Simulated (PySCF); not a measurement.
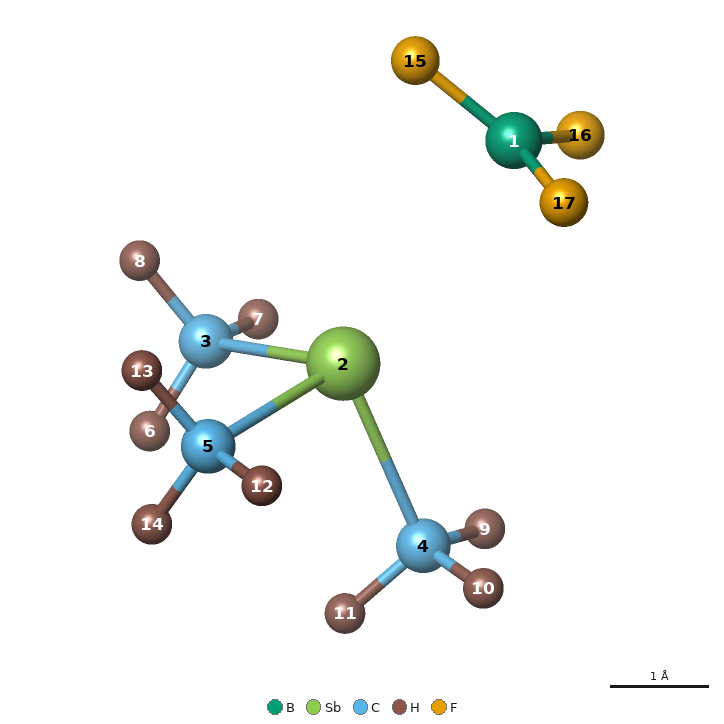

The computed structure is the end point of a PBE0-D3(BJ)/def2-SVP optimisation. No frequency run is at hand to confirm it as a minimum.

Which atoms are bonded, and how long are the bonds?

```json
{"bond": "B1–F15", "length (Å)": "1.321"}
{"bond": "B1–F16", "length (Å)": "1.320"}
{"bond": "B1–F17", "length (Å)": "1.320"}
{"bond": "Sb2–C3", "length (Å)": "2.160"}
{"bond": "Sb2–C4", "length (Å)": "2.160"}
{"bond": "Sb2–C5", "length (Å)": "2.160"}
{"bond": "C3–H6", "length (Å)": "1.099"}
{"bond": "C3–H7", "length (Å)": "1.099"}
{"bond": "C3–H8", "length (Å)": "1.099"}
{"bond": "C4–H9", "length (Å)": "1.099"}
{"bond": "C4–H10", "length (Å)": "1.099"}
{"bond": "C4–H11", "length (Å)": "1.100"}
{"bond": "C5–H12", "length (Å)": "1.099"}
{"bond": "C5–H13", "length (Å)": "1.099"}
{"bond": "C5–H14", "length (Å)": "1.099"}
```

Timing: the PBE0-D3(BJ)/def2-SVP geometry optimisation behind this (17 atoms in its input) took 3.8 min on one thread of Arm Neoverse V2, with a peak memory of 0.71 GiB. The host was shared with other jobs.
